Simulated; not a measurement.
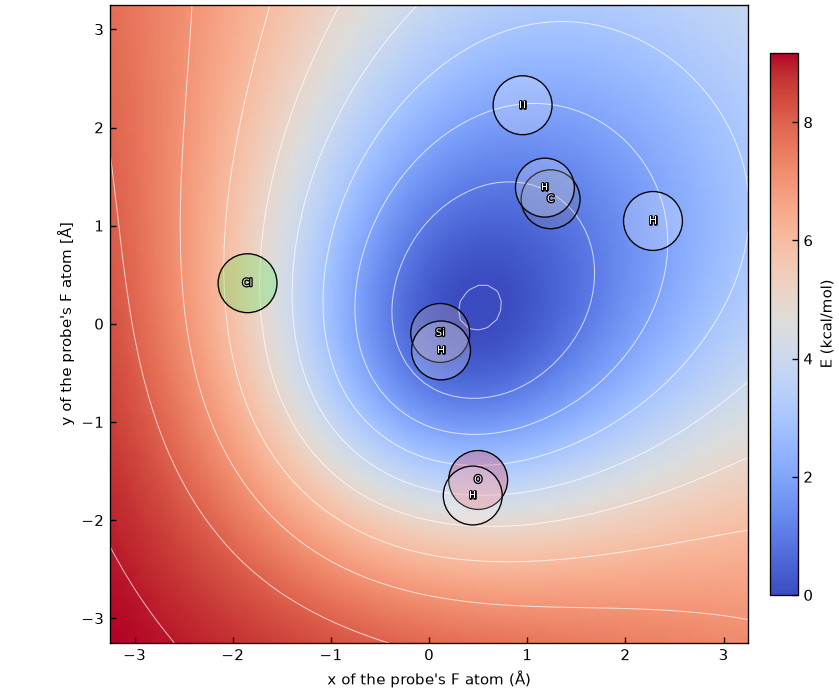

Energy landscape of CH₅ClOSi (SMILES C[SiH](O)Cl) with the probe F-. 
- The probe is moved over a plane parallel to the molecule's main plane, 4.21 Å above it.
- First axis: x of the probe's F atom. Second axis: y of the probe's F atom.
- Nothing is relaxed (molecule and probe rigid).
- The scan uses an 11 × 11 grid.
- Points are written as (first, second).
- Energies: kcal/mol, counted from the lowest grid point.
- Computed with RKS B3LYP-D4/def2-SVPD.

In the figure: a smooth colour map with a few white contour lines, labelled circles for the molecule's atoms, projected on the plane. Between grid points the surface is interpolated. 

> Describe this landscape.

The lowest grid point is at (0.65 Å, 0.00 Å) [nearest 1 H at 2.37 Å]. It is the only kind of minimum in the scanned range. The highest grid point, (−3.25 Å, −3.25 Å), lies 9.2 kcal/mol above the lowest. Fitted over the points near the minimum, the curvatures are about 0.085 and 0.11 eV/Å² along the soft and the stiff direction.

Each point was launched as `dft run input.yaml --threads 1 --pin off --max-ram 2560MiB --backend cpu --events-out ev --progress --plain --runs-dir out`. The whole map (121 points run) took 40 min on 1 thread of Arm Neoverse N1 (shared host).
